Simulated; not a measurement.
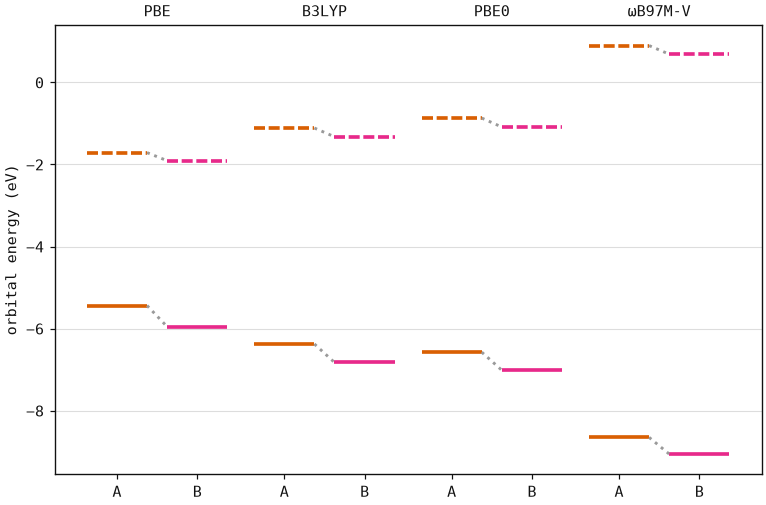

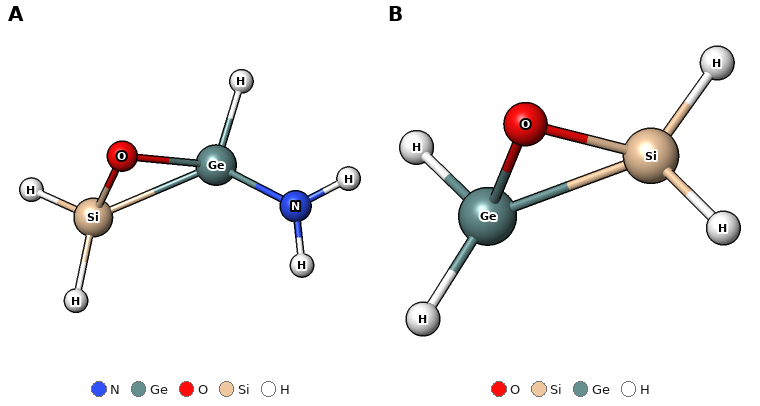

One change: A, GeSiNH₅O (SMILES [NH2][Ge@@H]1[O][SiH2]1), becomes B, GeSiH₄O (SMILES [O]1[SiH2][GeH2]1). NH₂ on Ge is replaced by H. HOMO (solid) and LUMO (dashed) computed in def2-TZVPP at PBE0-D4/def2-TZVP geometries, both minima by their frequencies, gas phase. Empty levels above zero depend strongly on the basis.

What does the change do to HOMO and LUMO?

PBE: the HOMO falls by 0.52 eV, the LUMO falls by 0.20 eV, and the separation goes from 3.73 to 4.05 eV. B3LYP: the HOMO falls by 0.45 eV, the LUMO falls by 0.21 eV, and the separation goes from 5.26 to 5.50 eV. PBE0: the HOMO falls by 0.44 eV, the LUMO falls by 0.22 eV, and the separation goes from 5.71 to 5.93 eV. ωB97M-V: the HOMO falls by 0.41 eV, the LUMO falls by 0.21 eV, and the separation goes from 9.55 to 9.75 eV.

Do the functionals agree on the effect?

They agree on the direction for both levels; the HOMO shift lies between −0.52 and −0.41 eV and the LUMO shift between −0.22 and −0.20 eV, while the separations themselves differ by up to 5.8 eV between functionals.
